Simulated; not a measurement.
# GW calculation of Na2Te

The run: GW calculation of Na2Te (3 atoms in the cell). Method and program: DFT, HSE06, plane waves, PAW, no spin polarisation (unnamed code).

The structure was built on a prototype by a generator. The geometry comes from this level: r2SCAN. It belongs to a series of runs on one base structure; here: G0W0 settings. Figures and captions count atoms from 1; the log counts them from 0 in places.

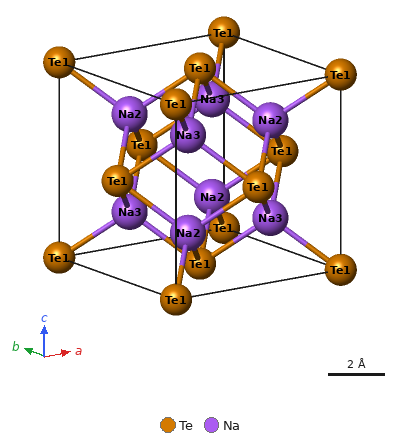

*The structure (ball-and-stick view of the cell 4 times as large as that of the calculation, set on its symmetry axes, seen at an oblique angle; atoms are numbered from 1 in the order of the input).*

The input
```yaml
crystal:
  lattice:
    - [0.0, 3.639080585, 3.639080585]
    - [3.639080585, 0.0, 3.639080585]
    - [3.639080585, 3.639080585, 0.0]
  atoms:
    - { symbol: Te, position: [0.0, 0.0, 0.0] }
    - { symbol: Na, position: [0.25, 0.25, 0.25] }
    - { symbol: Na, position: [0.75, 0.75, 0.75] }
kpoints:
  mp_grid: { grid: [2, 2, 2] }
hamiltonian:
  xc: hse06
scf:
  occupations: { method: fixed }
gw:
  n_empty_bands: 60
  ecut_chi: 80
  qp_bands: [v1, c1]
  qp_kpoints: band_edges
  screening: { model: godby_needs }
```

Run on 4 threads of an x86-64 CPU, shared host.

Launch command:
```bash
dft run input.yaml --threads 4 --pin off --max-ram 3686MiB --backend cpu --events-out ev --progress --plain --runs-dir out
```

Output
```
exact exchange: scf.exx.singularity resolves to wigner_seitz, which cuts the screened interaction at the faces of the exchange supercell's Wigner-Seitz cell, so that each pair interacts once, at the shortest of its separations (the periodic images that this leaves out come, for a point-like exchange hole, to about 0.010 eV on a filled level). The cut falls within the interaction's reach, and what an exchange supercell this small leaves in the energy, the band gaps and, where it is computed, the pressure is not bounded here. The exchange supercell (the smallest cell that an SCF of this deck is solved on times the 2×2×2 mesh of the exchange sum) has its nearest image at L = 10.29 Å, 2.14 times the interaction's range 1/ω = 4.81 Å. A denser mesh of the exchange sum (kpoints.mp_grid; where a k-mesh is refused, the cell repeated along its short axes), shrinks what is left. The k-mesh (kpoints.mp_grid) can leave an error of its own, as it does under a semilocal functional: two runs of this structure under PBE, one on that k-mesh and one on a denser one or on the cell repeated (per cell), show about how large it is in the energy; in a metal the hybrid's can be larger than they show. Converge the k-mesh under the hybrid itself. See scf.exx.q_mesh
Engine: dft, x86_64-unknown-linux-gnu
Pseudopotentials: kind: paw
Pseudopotential: Te, paw, valence charge 16, recommended cutoff 420 eV (normal), Te.paw
Pseudopotential: Na, paw, valence charge 9, recommended cutoff 420 eV (normal), Na.paw
Functional definition: HSE06
  parameter a = 0.25
  parameter omega = 0.11/bohr
  exchange = pbe_x - a*pbe_x_sr(omega) + a*exact_x_sr(omega)
  correlation = pbe_c
davidson cushion auto → on  (no smearing: the cushion is to keep the highest requested band from converging to the state above it; pin scf.eigensolver.cushion to override)
Crystal: 3 atoms, lattice volume = 96.384 Å³
Basis set: ecut = 420 eV, 1893 PW (Γ)
Bands: 21, of which v1, the nominal top of the filled ones, is band 17 counted from 1 (16 counted from 0)
Symmetry: 48 space group operations
Space group: Fm-3m (ITA 225), of the structure as read, at distance tolerance 4.6e-5 Å
k-points: 3 of 8
Non-local potential: Te, projectors of the file, l = 0: 2, l = 1: 2, l = 2: 2, l = 3: 2
Non-local potential: Na, projectors of the file, l = 0: 3, l = 1: 2, l = 2: 1
PAW form: soft (Blöchl's): semilocal exchange-correlation on the pseudo side does not see the compensation charge
PAW frozen core: Te, regenerated for the run's functional, and the local potential with it (the file was generated under x = pbe(κ = 0.804, μ = 0.2195149727645171), c = pbe(β = 0.06672455060314922))
PAW frozen core: Na, regenerated for the run's functional, and the local potential with it (the file was generated under x = pbe(κ = 0.804, μ = 0.2195149727645171), c = pbe(β = 0.06672455060314922))
PAW one-centre angular grid: Te, 590 points (default); XC on 64 Gauss nodes
PAW one-centre angular grid: Na, 110 points (default); XC on 96 Gauss nodes
Initial density: superposition of atomic densities (neutral atoms: chi_scale 0, normalization atom), corrected by the library's trained network
Initial wavefunctions: pseudopotential atomic-orbital guess
Functional: x = pbe(κ = 0.804, μ = 0.2195149727645171), c = pbe(β = 0.06672455060314922), warm-up for x = pbe(κ = 0.804, μ = 0.2195149727645171) + 0.25 (exact − pbe) at short range (hse, ω = 0.20786987370883472 Å⁻¹), c = pbe(β = 0.06672455060314922); HSE06 as pw.x's `hse` composes it (authors' and Libxc's form: `xc: wpbeh`)
SCF iter   1: F=—  HF=-9955.186054 eV  |F-HF|=—  |Δ(HF+E_count)|=         —  Δρ=3.09e-3  dr2=2.99e-2  ethr=1.77e-3  ⟨swp⟩=10.3  Hψ=269  notcnv=0
preconditioner: auto → none  [insulator: Δε(μ)=2.073 eV  Ē_g=8.143 eV  n_scr=14 (ndim 8)  ℏωp=10.7 eV  f_vac=0.161]
iter 2 solved again at ethr=3.60e-6 eV; its pass at ethr=8.80e-5 eV (dr2=1.22e-3 eV) is discarded
SCF iter   2: F=—  HF=-9955.178560 eV  |F-HF|=—  |Δ(HF+E_count)|=   7.49e-3  Δρ=1.05e-3  dr2=1.22e-3  ethr=3.60e-6  ⟨swp⟩=3.7  Hψ=327  notcnv=0  defer=1
SCF iter   3: F=-9955.178984 eV  HF=-9955.178814 eV  |F-HF|=1.70e-4  |Δ(HF+E_count)|=   2.54e-4  Δρ=4.60e-4  dr2=2.63e-4  ethr=3.60e-6  ⟨swp⟩=4.0  Hψ=168  notcnv=0
SCF 1 stopped early in 3 iterations: F = -9955.178984 eV  dr2 = 2.63e-4
  greatest PAW one-centre occupation: 0.999 electrons in one spin orbital (limit 2), on the Na atom at site 2 (counted from 0), in its partial waves of l = 0
Initial density: handed on by an earlier stage of this run
Initial wavefunctions: those handed on with the density
Functional: x = pbe(κ = 0.804, μ = 0.2195149727645171) + 0.25 (exact − pbe) at short range (hse, ω = 0.20786987370883472 Å⁻¹), c = pbe(β = 0.06672455060314922); HSE06 as pw.x's `hse` composes it (authors' and Libxc's form: `xc: wpbeh`)
Exchange kernel: α = 0.2500, screened, ω = 0.2079 Å⁻¹, Wigner–Seitz truncation, v(0) = 874.3336 eV·Å³, q-mesh 2×2×2, nearest image of the exchange supercell L = 10.29 Å, pair-density grid 20×20×20, without the augmentation charges, whose exchange is taken in its separable form by FFT convolution over the k-point mesh (sized by the pseudopotential files, 30×30×30 at the most), smooth part of the exact exchange by density-matrix convolution
Frozen-core exchange: fock
SCF iter   1: F=—  HF=-9960.219107 eV  |F-HF|=—  |Δ(HF+E_count)|=         —  Δρ=4.59e-3  dr2=1.20e-2  ethr=7.74e-6  ⟨swp⟩=5.3  Hψ=277  notcnv=0
preconditioner: auto → none  [insulator: Δε(μ)=2.900 eV  Ē_g=9.199 eV  n_scr=14 (ndim 8)  ℏωp=10.7 eV  f_vac=0.177]
SCF iter   2: F=—  HF=-9960.213209 eV  |F-HF|=—  |Δ(HF+E_count)|=   5.90e-3  Δρ=1.08e-3  dr2=8.94e-4  ethr=7.74e-6  ⟨swp⟩=3.0  Hψ=188  notcnv=0
SCF iter   3: F=—  HF=-9960.216524 eV  |F-HF|=—  |Δ(HF+E_count)|=   3.31e-3  Δρ=6.33e-4  dr2=2.08e-4  ethr=1.86e-6  ⟨swp⟩=4.0  Hψ=176  notcnv=0
SCF iter   4: F=—  HF=-9960.216493 eV  |F-HF|=—  |Δ(HF+E_count)|=   3.06e-5  Δρ=1.54e-4  dr2=1.43e-5  ethr=5.91e-7  ⟨swp⟩=3.0  Hψ=169  notcnv=0
SCF iter   5: F=-9960.216521 eV  HF=-9960.216521 eV  |F-HF|=7.16e-8  |Δ(HF+E_count)|=   2.81e-5  Δρ=2.74e-5  dr2=5.10e-7  ethr=3.54e-8  ⟨swp⟩=4.0  Hψ=180  notcnv=0
SCF 2 stopped early in 5 iterations: F = -9960.216521 eV  dr2 = 5.10e-7
hybrid outer 1: dexx = +3.478e-3 eV, tail = 4.93e-5 eV
Exchange kernel: α = 0.2500, screened, ω = 0.2079 Å⁻¹, Wigner–Seitz truncation, v(0) = 874.3336 eV·Å³, q-mesh 2×2×2, nearest image of the exchange supercell L = 10.29 Å, pair-density grid 20×20×20, without the augmentation charges, whose exchange is taken in its separable form by FFT convolution over the k-point mesh (sized by the pseudopotential files, 30×30×30 at the most), smooth part of the exact exchange by density-matrix convolution
Frozen-core exchange: fock
SCF iter   1: F=—  HF=-9960.216432 eV  |F-HF|=—  |Δ(HF+E_count)|=         —  Δρ=4.90e-5  dr2=1.67e-6  ethr=7.24e-7  ⟨swp⟩=2.0  Hψ=141  notcnv=0
preconditioner: auto → none  [insulator: Δε(μ)=2.931 eV  Ē_g=9.204 eV  n_scr=14 (ndim 8)  ℏωp=10.7 eV  f_vac=0.189]
iter 2 solved again at ethr=6.61e-11 eV; its pass at ethr=4.23e-9 eV (dr2=2.25e-8 eV) is discarded
SCF iter   2: F=-9960.216431 eV  HF=-9960.216431 eV  |F-HF|=2.17e-8  |Δ(HF+E_count)|=   5.97e-7  Δρ=6.21e-6  dr2=3.78e-8  ethr=6.61e-11  ⟨swp⟩=3.7  Hψ=344  notcnv=0
SCF 3 converged in 2 iterations: F = -9960.216431 eV  dr2 = 3.78e-8
  greatest PAW one-centre occupation: 0.999 electrons in one spin orbital (limit 2), on the Na atom at site 1 (counted from 0), in its partial waves of l = 0
```

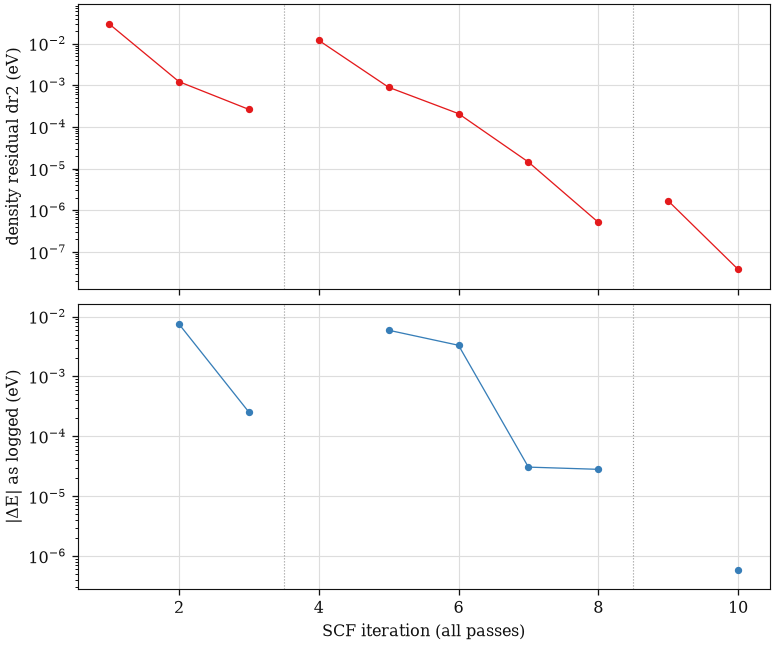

*Convergence of the self-consistent field: density residual dr2 and size of the energy change against the SCF iteration. The run starts with a semilocal functional; after that each stretch between dotted lines is one SCF of the hybrid functional between two exact rebuilds of the exchange operator by the outer loop. Early passes are stopped at a loose threshold.*

The passes take 3, 5 and 2 iterations.

```
hybrid outer 2: dexx = +1.583e-7 eV, tail = 1.11e-7 eV, Δε = 2.49e-3 eV (about 2.86e-4 eV left of the loop's levels)
NSCF: frozen V_eff on 3 k-points
Exchange-term sweep: 0 of 3 (spin, k) points
Exchange-term sweep: 1 of 3 (spin, k) points
Exchange-term sweep: 2 of 3 (spin, k) points
Exchange-term sweep: 3 of 3 (spin, k) points
G₀W₀ screening: q 1/3
G₀W₀ screening: q 2/3
G₀W₀ screening: q 3/3
G₀W₀ self-energy: k 1/3
G₀W₀ self-energy: k 2/3
G₀W₀ self-energy: k 3/3
NSCF: frozen V_eff on 1 k-points
NSCF: frozen V_eff on 1 k-points
hybrid SCF converged: 2 outer / 7 inner (+3 warm-up), last move |dexx| = 1.58e-7 eV, tail = 1.11e-7 eV
Stability not checked: this state was not tested for a lower state beside it, because the functional holds exact exchange (a hybrid, or Hartree-Fock), whose exchange loop this test does not read (fock_operator; see scf.lower_state_search)
Free energy (F): -9960.216431 eV
Frozen-core exchange: fock
Harris-Foulkes:  -9960.216431 eV  (|F-HF|=2.17e-8)
Internal energy: -9960.216431 eV  (E = F + TS)
E sigma→0 (E₀):  -9960.216431 eV
Fermi energy:    2.407085 eV
--- Per-component energies (eV) ---
  E_band       = -836.502569
  E_kinetic    = 424.769063
  E_local      = -4336.966254  (includes V_loc(G=0)·N_el)
  E_nonlocal   = -80.263564
  E_hartree    = 1958.171918
  E_xc         = -164.055657
  E_vxc        = -165.177446  (∫ρ·V_xc dr)
  E_exx        = -131.275567  (= α·E_x^exact, valence–valence)
  E_paw        = -5102.923245  (= ΣΔE_a)
  E_vpaw       = -332.646203  (= ΣTr[D̂ρ^β])
  E_aug_tail   = -0.000304  (compensation charges beyond the density's cutoff)
  E_ewald      = -2527.424287
  E_core_change = -0.248533  (= ΣΔE_core)
  E_smearing   = -0.000000  (= −TS)
  E_closure    = -0.000000  (closes the sum)
  Σ components = -9960.216431   (vs F -9960.216431, Δ=0.00e0)
--- Band table (eV) ---
  k-point 0: bands = ["-53.0189", "-53.0162", "-34.1527", "-34.1527", "-34.1527", "-34.1466", "-34.1466", "-23.1973", "-23.1973", "-23.1973", "-23.1801", "-23.1801", "-23.1801", "-7.5096", "2.4071", "2.4071", "2.4071", "5.3376", "8.9967"]
  k-point 1: bands = ["-53.0176", "-53.0176", "-34.1528", "-34.1528", "-34.1526", "-34.1466", "-34.1466", "-23.1916", "-23.1899", "-23.1897", "-23.1897", "-23.1884", "-23.1884", "-7.2439", "0.4992", "2.1979", "2.1979", "6.7481", "8.6964"]
  k-point 2: bands = ["-53.0180", "-53.0171", "-34.1529", "-34.1529", "-34.1525", "-34.1466", "-34.1464", "-23.2058", "-23.2016", "-23.2016", "-23.1774", "-23.1774", "-23.1756", "-7.1576", "0.6485", "1.7667", "1.7667", "6.1698", "7.3605"]
  guard bands above this table: 2 of the run's 21 bands. The solve was not asked for them (output.publish_guard_bands: true or output.eigenvalues: true publishes all)
--- G₀W₀: ω_p = 22.0543 eV, 8 q-points, 60 empty bands' worth ---
  eigenvalues of the whole cell's RPA ε∞ on this k-mesh (on a slab, of 1 + 4πα/V) = 5.3796, 5.3796, 5.3796; static W/v taken at q = 0 is 0.185888
  GN-PPA: 70914/193405 pairs with Re ω̃² < 0 across q-mesh
  bands read: the sum over 77 bands ends inside a degenerate multiplet in 2 slots, whose members it reads at an even weight; the widest, k=0: bands 76 to 78 (counted from 1) at 2/3 each
  gw.qp_kpoints: band_edges: 3 of 3 stored k-points solved, in 1 pass; an edge of the gap read off the rows below is read off those points alone
    ik  band        ε_KS         Σx   Σc(E_QP)       V_xc       Z   E_QP_lin       E_QP  E_QP is
     0    17      2.4071   -15.5187     1.9870   -13.2043  0.7983     2.0787     2.0797  root
     0    18      5.3376    -4.3084    -3.2078    -7.8185  0.8221     5.6407     5.6398  root
     1    17      2.1979   -15.3861     1.9878   -13.0425  0.7981     1.8409     1.8421  root
     1    18      6.7481    -4.2432    -3.2928    -7.9349  0.8187     7.1486     7.1470  root
     2    17      1.7667   -14.9320     1.9831   -12.5217  0.7979     1.3377     1.3395  root
     2    18      6.1698    -2.7322    -3.0725    -5.8330  0.8236     6.1982     6.1981  root
```

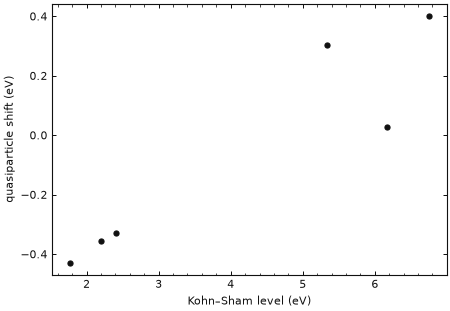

*Quasiparticle corrections (linearised) against the Kohn–Sham levels, for the bands and k-points computed.*

On this mesh the gap goes from 2.93 to 3.56 eV.

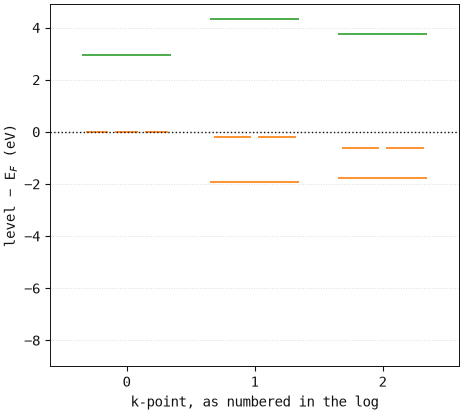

*Kohn–Sham levels near the Fermi level (dotted) at the few k-points that the log prints; levels within 0.02 eV of each other stand side by side.*

Among these points the highest filled and lowest empty levels are 2.93 eV apart, which is the gap on the mesh.

Key numbers

```json
{"quantity": "outcome", "value": "converged"}
{"quantity": "space group (tolerance 0.01 Å)", "value": "Fm-3m (225)"}
{"quantity": "electrons treated", "value": "34"}
{"quantity": "free energy", "value": "−9960.2164 eV"}
{"quantity": "Fermi energy", "value": "2.407 eV"}
{"quantity": "gap on the k-point mesh", "value": "2.93 eV"}
{"quantity": "quasiparticle gap on the mesh", "value": "3.56 eV"}
{"quantity": "wall time", "value": "13 s (CPU time 36 s)"}
{"quantity": "peak memory", "value": "0.58 GiB"}
```

Notes

Settings chosen away from the usual ones: G0W0 settings. The GW levels are not extrapolated in basis or mesh. The program warns: the mesh for exact exchange is coarse. The k-point mesh is coarse for a cell of this size, so the results may not be converged.
